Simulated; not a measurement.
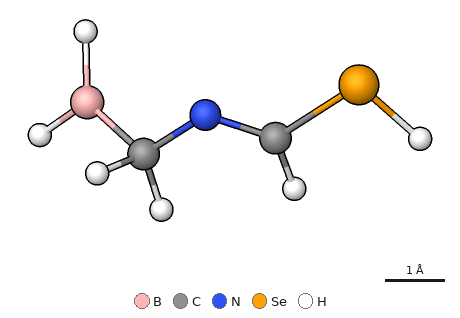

C2H6BNSe, before the relaxation. A ball-and-stick model, seen at a tilt.

The start comes from PBE-D4/def2-SVP.

Computed with RKS PBE0-D4/def2-TZVP.

Input
```yaml
crystal:
  periodic: [false, false, false]
  atoms:
    - {symbol: B, position_ang: [-0.787036, 1.627504, 1.169982]}
    - {symbol: C, position_ang: [-0.823486, 0.237900, 0.465175]}
    - {symbol: N, position_ang: [0.413617, -0.492613, 0.375328]}
    - {symbol: C, position_ang: [0.799377, -0.924057, -0.755189]}
    - {symbol: Se, position_ang: [2.472078, -1.849453, -0.906214]}
    - {symbol: H, position_ang: [0.169841, 1.980799, 1.829859]}
    - {symbol: H, position_ang: [-1.792812, 2.313527, 1.133088]}
    - {symbol: H, position_ang: [-1.479731, -0.252174, 1.247392]}
    - {symbol: H, position_ang: [-1.451024, 0.219938, -0.463299]}
    - {symbol: H, position_ang: [0.236117, -0.810480, -1.715222]}
    - {symbol: H, position_ang: [2.308558, -2.107791, -2.360401]}
basis:
  gaussian: {orbitals: def2-TZVP}
hamiltonian: {xc: pbe0, dispersion: d4}
relax: {f_tol: 0.005, max_steps: 150}
```

Launched with:
```bash
dft run in.yaml --threads 4 --pin off --events-out ev --progress --plain --max-ram 10444MiB
```

> Where does the relaxation end?

The largest move after the best rigid fit is that of H6, 0.20 Å. By element the largest moves are H 0.20 Å, N 0.08 Å, C 0.07 Å, Se 0.05 Å, B 0.05 Å. Some distances before and after: C2–H8 1.133 → 1.107 Å, B1–H6 1.215 → 1.194 Å, B1–H7 1.218 → 1.197 Å, C4–H10 1.119 → 1.098 Å. Bond angles that change, for instance: B1–C2–H8 95.0° → 102.0°, B1–C2–H9 113.7° → 110.9°. After 9 accepted moves (10 points after the start) the energy has fallen by 1.36 kcal/mol. The largest force component goes from 1 to 0.0045 eV/Å. The line search rejected the trial step at point 9 of the run, counted from 0. The run took 48 s on 4 threads of Arm Neoverse V1, on a shared host.

Step by step:

```json
{"step": "0", "E − E(0), kcal/mol": "0.00", "largest force component, eV/Å": "1.0340", "note": ""}
{"step": "1", "E − E(0), kcal/mol": "-1.15", "largest force component, eV/Å": "0.2608", "note": ""}
{"step": "2", "E − E(0), kcal/mol": "-1.23", "largest force component, eV/Å": "0.1761", "note": ""}
{"step": "3", "E − E(0), kcal/mol": "-1.28", "largest force component, eV/Å": "0.0809", "note": ""}
{"step": "4", "E − E(0), kcal/mol": "-1.31", "largest force component, eV/Å": "0.1167", "note": ""}
{"step": "5", "E − E(0), kcal/mol": "-1.34", "largest force component, eV/Å": "0.0660", "note": ""}
{"step": "6", "E − E(0), kcal/mol": "-1.35", "largest force component, eV/Å": "0.0342", "note": ""}
{"step": "7", "E − E(0), kcal/mol": "-1.35", "largest force component, eV/Å": "0.0425", "note": ""}
{"step": "8", "E − E(0), kcal/mol": "-1.36", "largest force component, eV/Å": "0.0126", "note": ""}
{"step": "9", "E − E(0), kcal/mol": "-1.36", "largest force component, eV/Å": "0.0120", "note": "rejected"}
{"step": "10", "E − E(0), kcal/mol": "-1.36", "largest force component, eV/Å": "0.0045", "note": ""}
```

The structure at the end:

```xyz
11

B    -0.7592    1.6064    1.1406
C    -0.8539    0.1932    0.5020
N     0.3757   -0.5499    0.4169
C     0.7796   -0.9115   -0.7120
Se    2.4238   -1.8505   -0.8822
H     0.2448    2.0047    1.6492
H    -1.7463    2.2840    1.1468
H    -1.5338   -0.3308    1.2010
H    -1.4143    0.2277   -0.4498
H     0.2500   -0.7223   -1.6552
H     2.2991   -2.0080   -2.3367
```

The end point in the same view:

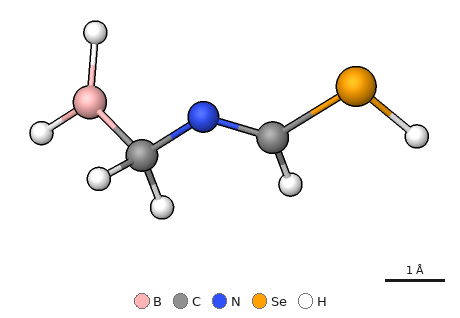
